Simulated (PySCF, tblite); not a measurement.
**C₅H₇NOSe: a rotation path, then NMR shifts on frames**

Aim: move C₅H₇NOSe (`CCOc1ncc[se]1`) away from its starting geometry and see how NMR shifts follow the geometry.

Computed with tblite 0.8.0 and PySCF 2.14.0, with density-fitted response routines of our own, on a single molecule in the gas phase. Atoms count from 0, in the outputs and in this text.

### 1 The starting structure

15 atoms, charge 0, multiplicity 1; geometry from: GFN2-xTB.

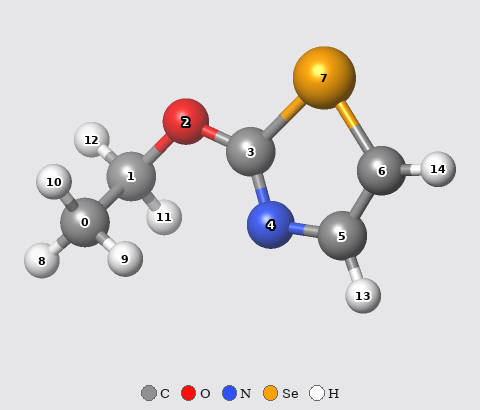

As it starts; carbon grey, oxygen red, nitrogen blue, selenium orange, hydrogen white, atoms numbered.

### 2 A band between two rotamers with GFN2-xTB

The job: settings as JSON, then the geometry in Å.

```
{"job": {"kind": "neb", "xc": "GFN2-xTB", "basis": "xTB", "atoms": [0, 1, 2, 3], "turn": 120}, "charge": 0, "multiplicity": 1}
C     -2.085909     0.725839     0.538386
C     -1.714844    -0.701116     0.162967
O     -0.796254    -0.752162    -0.929271
C      0.454820    -0.417898    -0.668960
N      0.949584    -0.048268     0.449873
C      2.285503     0.206291     0.380660
C      2.898061     0.043008    -0.813202
Se     1.683455    -0.520568    -2.124515
H     -2.831230     0.708931     1.328331
H     -1.205738     1.255870     0.893006
H     -2.494680     1.247730    -0.323452
H     -1.269974    -1.214994     1.021315
H     -2.588244    -1.254399    -0.190198
H      2.774308     0.526496     1.284666
H      3.936728     0.203230    -1.031520
```

Method: GFN2-xTB climbing-image nudged elastic band, gas phase.

Run with:

```
$ OMP_NUM_THREADS=1 python probes_run.py task.json out
```

This one command runs all jobs of the session in turn.

The program printed:

```text
image   E - E0 / eV
  0       0.0000
  1       0.0078
  2       0.0259
  3       0.0426
  4       0.0511
  5       0.0497
  6       0.0424
  7       0.0349
  8       0.0308
```

The final band, with the dihedral C0–C1–O2–C3:

```tsv
image	dihedral (°)	energy (eV)	energy (kcal/mol)
0	74	0.000	0.0
1	86	0.008	0.2
2	100	0.026	0.6
3	114	0.043	1.0
4	129	0.051	1.2
5	143	0.050	1.1
6	157	0.042	1.0
7	170	0.035	0.8
8	183	0.031	0.7
```

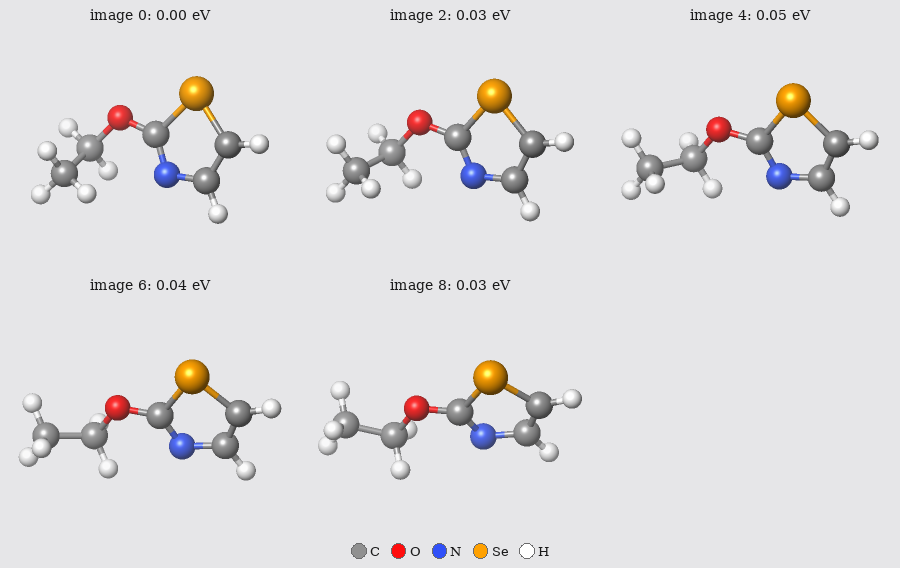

Images along the band.

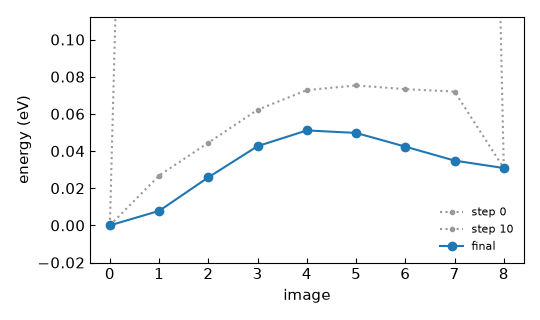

Energy along the band, early and final.

### 3 Shielding tensors: image 0, PBE0/pcSseg-1

The job: settings as JSON, then the geometry in Å.

```
{"job": {"kind": "nmr", "xc": "PBE0", "basis": "pcSseg-1", "pop": false}, "charge": 0, "multiplicity": 1}
C     -2.085900     0.725800     0.538400
C     -1.714800    -0.701100     0.163000
O     -0.796300    -0.752200    -0.929300
C      0.454800    -0.417900    -0.669000
N      0.949600    -0.048300     0.449900
C      2.285500     0.206300     0.380700
C      2.898100     0.043000    -0.813200
Se     1.683500    -0.520600    -2.124500
H     -2.831200     0.708900     1.328300
H     -1.205700     1.255900     0.893000
H     -2.494700     1.247700    -0.323500
H     -1.270000    -1.215000     1.021300
H     -2.588200    -1.254400    -0.190200
H      2.774300     0.526500     1.284700
H      3.936700     0.203200    -1.031500
```

Method: GIAO PBE0/pcSseg-1 NMR shielding, non-relativistic, gas phase.

The program printed:

```text
coarse grid: 60840 points
cycle   1  E = -2725.2201684564  dE =  4.067e-01  |g| = 8.916e-01  |ddm| = 3.791e+00
cycle   2  E = -2725.1394293831  dE =  8.074e-02  |g| = 9.741e-01  |ddm| = 1.059e+00
cycle   3  E = -2725.2905544758  dE = -1.511e-01  |g| = 2.348e-01  |ddm| = 8.532e-01
cycle   4  E = -2725.3015288497  dE = -1.097e-02  |g| = 9.358e-02  |ddm| = 2.681e-01
cycle   5  E = -2725.3033872893  dE = -1.858e-03  |g| = 2.703e-02  |ddm| = 8.957e-02
cycle   6  E = -2725.3035117150  dE = -1.244e-04  |g| = 5.167e-03  |ddm| = 1.931e-02
cycle   7  E = -2725.3035170860  dE = -5.371e-06  |g| = 1.666e-03  |ddm| = 5.605e-03
final grid: 128920 points
cycle   8  E = -2725.3035216215  dE =  1.458e-06  |g| = 2.864e-03  |ddm| = 4.662e-03
cycle   9  E = -2725.3035153892  dE =  6.232e-06  |g| = 5.578e-03  |ddm| = 8.718e-03
cycle  10  E = -2725.3035238311  dE = -8.442e-06  |g| = 4.478e-04  |ddm| = 5.804e-03
cycle  11  E = -2725.3035238777  dE = -4.652e-08  |g| = 7.258e-05  |ddm| = 3.479e-04
cycle  12  E = -2725.3035238787  dE = -1.004e-09  |g| = 1.866e-05  |ddm| = 6.438e-05
cycle  13  E = -2725.3035238787  dE = -6.685e-11  |g| = 4.482e-06  |ddm| = 1.671e-05
converged SCF energy = -2725.3035238787

GIAO shielding tensors (ppm)
atom      isotropic    diamagn.    paramagn.     s11        s22        s33       span
  0 C      171.436     249.065     -77.629    151.775    176.452    186.080     34.305
  1 C      117.013     245.138    -128.125     78.296    105.528    167.214     88.918
  2 O      173.068     398.685    -225.616     69.743    189.322    260.140    190.397
  3 C       -3.146     252.288    -255.434    -56.991      9.358     38.195     95.186
  4 N      -22.183     332.187    -354.370   -243.826    -18.505    195.784    439.611
  5 C       45.953     248.792    -202.839    -33.597     60.319    111.136    144.733
  6 C       60.292     259.622    -199.330    -24.728     82.245    123.360    148.088
  7 Se    1225.506    2997.691   -1772.185    738.299   1433.213   1505.005    766.706
  8 H       30.854      28.284       2.570     26.967     27.340     38.255     11.288
  9 H       29.018      31.126      -2.107     23.032     30.886     33.137     10.105
 10 H       30.528      29.619       0.909     26.590     28.642     36.352      9.762
 11 H       26.739      30.526      -3.787     22.931     26.148     31.137      8.206
 12 H       27.414      28.750      -1.336     22.002     27.493     32.746     10.744
 13 H       24.619      29.361      -4.742     20.823     24.049     28.985      8.162
 14 H       24.926      30.444      -5.518     22.009     24.369     28.401      6.393
```

It took 54 s on 1 thread of Intel Xeon Platinum 8259CL at 2.50GHz, shared host; peak memory 0.93 GiB.

Shifts follow as δ = σ(reference) − σ, with reference shieldings (ppm) from runs at the same level and on the same kind of geometry: 1H TMS 31.72, 13C TMS 186.9, 15N NH3 267.7, 17O H2O 336.1, 77Se Me2Se 1758. The references are single molecules in the gas phase, so shifts against H2O, NH3, PH3, H3PO4 or CFCl3 are not on the usual liquid scales and can be off by tens of ppm. Each atom is listed at this fixed geometry, with no averaging over motion; a spectrum would average atoms that exchange fast.

```tsv
atoms	environment	σ (ppm)	δ (ppm)
C3	aromatic carbon bearing oxygen	-3.1	190.1
C5	aromatic CH next to a ring nitrogen	46.0	141.0
C6	aromatic CH next to the ring selenium	60.3	126.6
C1	sp3 CH2 bonded to O	117.0	69.9
C0	methyl carbon	171.4	15.5
H13	hydrogen on an aromatic CH next to a ring nitrogen	24.62	7.10
H14	hydrogen on an aromatic CH next to the ring selenium	24.93	6.79
H11	hydrogen on an sp3 CH2 bonded to O	26.74	4.98
H12	hydrogen on an sp3 CH2 bonded to O	27.41	4.30
H9	hydrogen on a methyl carbon	29.02	2.70
H10	hydrogen on a methyl carbon	30.53	1.19
H8	hydrogen on a methyl carbon	30.85	0.86
O2	ether oxygen	173.1	163.0
N4	pyridine-type nitrogen of an azole	-22.2	289.9
Se7	selenium bonded to 2 C, in a 5-membered ring	1226	533
```

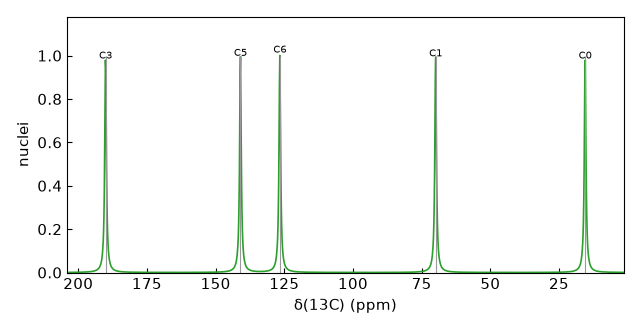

13C lines at the computed shifts, without couplings. Lines are broadened to a width of 0.70 ppm (Lorentzian).

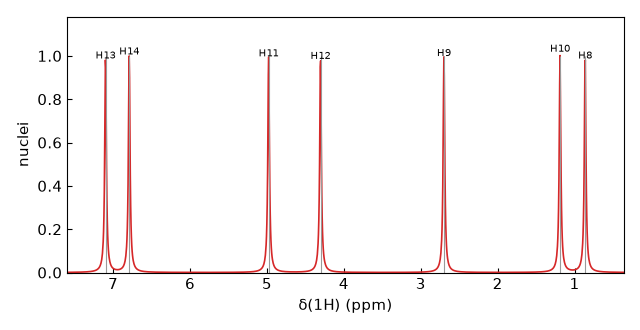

1H lines at the computed shifts, without couplings. Lines are broadened to a width of 0.02 ppm (Lorentzian).

Ring of atoms C3, N4, C5, C6, Se7: NICS(0) -11.1, NICS(1) -9.0, NICS(1)zz -18.6 ppm (means of both faces).

Orbitals, density, ELF and potential are computed afterwards from the orbital file.

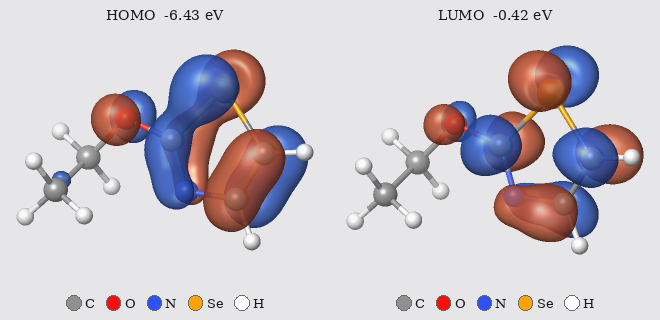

PBE0/pcSseg-1 orbitals near the gap, drawn at the value that encloses 70 % of each; the two colours are the two signs.

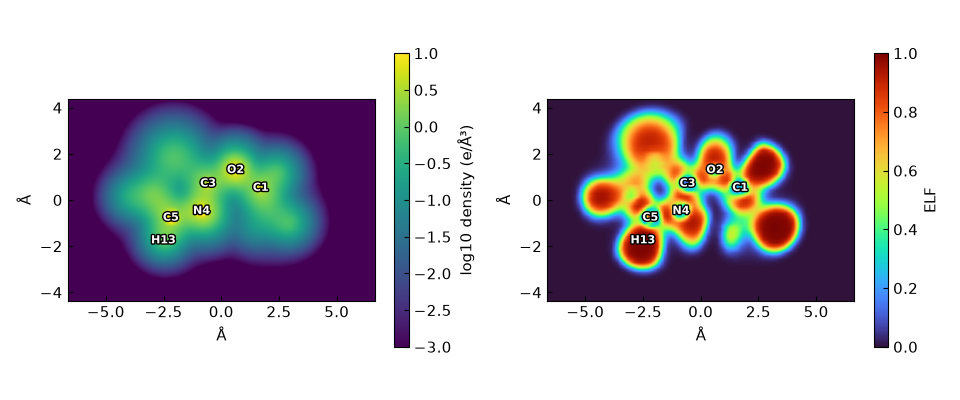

Density (left) and ELF (right) in a plane through or near 6 of the atoms.

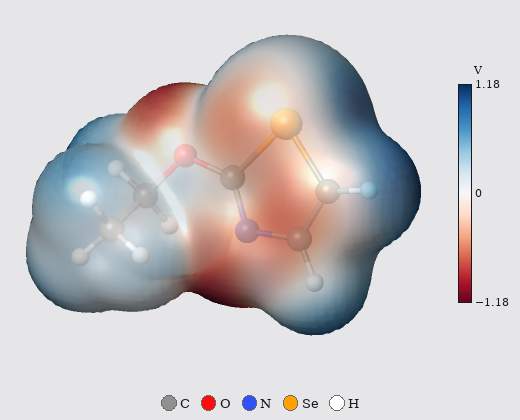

Electrostatic potential on the surface of density 0.002 e/bohr³; red is low, blue high. It runs from -1.18 V near N4 to 1.00 V near H14.

### 4 Nuclear shieldings: image 2, PBE0/pcSseg-1

The job: settings as JSON, then the geometry in Å.

```
{"job": {"kind": "nmr", "xc": "PBE0", "basis": "pcSseg-1", "pop": false}, "charge": 0, "multiplicity": 1}
C     -2.365800     0.734300     0.468000
C     -1.635900    -0.580600     0.237600
O     -0.754400    -0.496400    -0.885900
C      0.527000    -0.298200    -0.640300
N      1.101300    -0.176400     0.494800
C      2.450900    -0.023500     0.393500
C      2.995700    -0.018000    -0.843500
Se     1.678900    -0.233500    -2.161100
H     -3.039500     0.626800     1.314000
H     -1.654700     1.528700     0.680800
H     -2.944500     1.006800    -0.411600
H     -1.054500    -0.861400     1.120200
H     -2.345500    -1.375500    -0.009000
H      3.001800     0.083500     1.312100
H      4.034800     0.091400    -1.091600
```

With the program's defaults for keys left out, this is: GIAO PBE0/pcSseg-1 NMR shielding, non-relativistic, gas phase.

The program printed:

```text
coarse grid: 60840 points
cycle   1  E = -2725.2194702280  dE =  3.989e-01  |g| = 8.918e-01  |ddm| = 3.786e+00
cycle   2  E = -2725.1378108763  dE =  8.166e-02  |g| = 9.765e-01  |ddm| = 1.063e+00
cycle   3  E = -2725.2901025965  dE = -1.523e-01  |g| = 2.329e-01  |ddm| = 8.507e-01
cycle   4  E = -2725.3008646940  dE = -1.076e-02  |g| = 9.284e-02  |ddm| = 2.643e-01
cycle   5  E = -2725.3026896599  dE = -1.825e-03  |g| = 2.694e-02  |ddm| = 8.885e-02
cycle   6  E = -2725.3028130409  dE = -1.234e-04  |g| = 5.025e-03  |ddm| = 1.898e-02
cycle   7  E = -2725.3028180865  dE = -5.046e-06  |g| = 1.600e-03  |ddm| = 5.380e-03
final grid: 128920 points
cycle   8  E = -2725.3028193279  dE =  1.212e-06  |g| = 2.659e-03  |ddm| = 4.501e-03
cycle   9  E = -2725.3028141438  dE =  5.184e-06  |g| = 5.115e-03  |ddm| = 8.031e-03
cycle  10  E = -2725.3028212271  dE = -7.083e-06  |g| = 4.488e-04  |ddm| = 5.351e-03
cycle  11  E = -2725.3028212742  dE = -4.719e-08  |g| = 7.036e-05  |ddm| = 3.488e-04
cycle  12  E = -2725.3028212752  dE = -9.586e-10  |g| = 1.757e-05  |ddm| = 6.069e-05
converged SCF energy = -2725.3028212752

GIAO shielding tensors (ppm)
atom      isotropic    diamagn.    paramagn.     s11        s22        s33       span
  0 C      169.673     247.677     -78.004    150.891    172.336    185.792     34.901
  1 C      118.271     245.682    -127.411     78.053    107.080    169.682     91.629
  2 O      174.007     399.064    -225.057     66.722    195.859    259.440    192.718
  3 C       -3.973     251.310    -255.283    -57.258     10.712     34.626     91.884
  4 N      -16.949     332.484    -349.432   -239.290    -12.140    200.584    439.875
  5 C       46.259     248.765    -202.506    -33.470     60.468    111.778    145.248
  6 C       60.755     259.863    -199.108    -23.572     82.783    123.055    146.627
  7 Se    1229.834    2997.824   -1767.990    742.815   1435.633   1511.055    768.240
  8 H       30.738      27.900       2.838     26.592     27.506     38.116     11.525
  9 H       30.087      30.873      -0.786     25.741     30.194     34.327      8.586
 10 H       30.190      28.818       1.372     26.202     28.397     35.971      9.770
 11 H       26.000      30.929      -4.929     21.443     27.043     29.513      8.069
 12 H       27.533      29.228      -1.695     22.258     27.479     32.862     10.604
 13 H       24.643      29.158      -4.515     20.881     23.969     29.080      8.199
 14 H       24.956      30.424      -5.468     22.038     24.381     28.450      6.413
```

It took 41 s on 1 thread of Intel Xeon Platinum 8259CL at 2.50GHz, shared host; peak memory 0.97 GiB.

This run: δ C3 190.9, C5 140.7, C6 126.2, C1 68.7, H13 7.07, H14 6.76 ppm.

(Part 1 of 2 ends here.)
